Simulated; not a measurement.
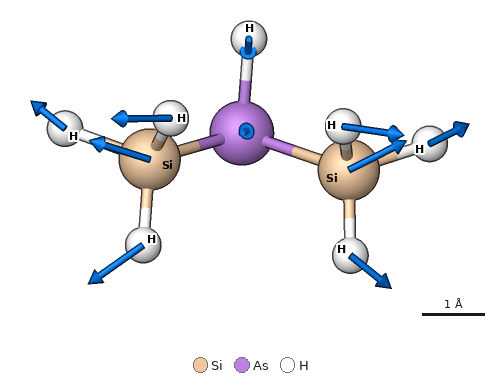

A relaxation of Si$_{2}$AsH$_{7}$ (coarse preliminary run). The starting structure is drawn; blue arrows show the displacements, 10 times their true length. The two geometries are superimposed by the best rigid fit.

The picture is a ball-and-stick view, seen at a tilt.

The start comes from a force field.

All numbers below come from an electronic-structure code, RKS PBE-D4/def2-SVP. Set-up: force threshold 0.03 eV/Å; at most 200 steps.

> What did the optimiser do to the structure, and how much energy did it gain?

The largest moves after the best rigid fit, 0.12 Å, are those of H atoms. Largest moves by element: H 0.12 Å, Si 0.11 Å, As 0.04 Å. Some distances before and after: As–Si 2.255 → 2.388 Å, H–Si 1.407 → 1.505 Å, As–Si 2.308 → 2.388 Å, As–H 1.588 → 1.542 Å. Bond angles that change, for instance: H–Si–H 105.4° → 109.1°, As–Si–H 110.8° → 107.5°, As–Si–H 110.9° → 113.5°. After 3 accepted moves (4 points after the start) the energy has fallen by 0.359 eV. Largest force component: 2.2 eV/Å at the start, 0.0074 eV/Å at the end. The line search rejected the trial step at point 2 of the run, counted from 0.

Run time: the run behind this (10 atoms in its input) took 6 s (wall time) on 4 threads of Arm Neoverse V2. Command: `dft run in.yaml --threads 4 --pin off --events-out ev --progress --plain --max-ram 10444MiB`. The host was shared with other jobs. The program was a development build.
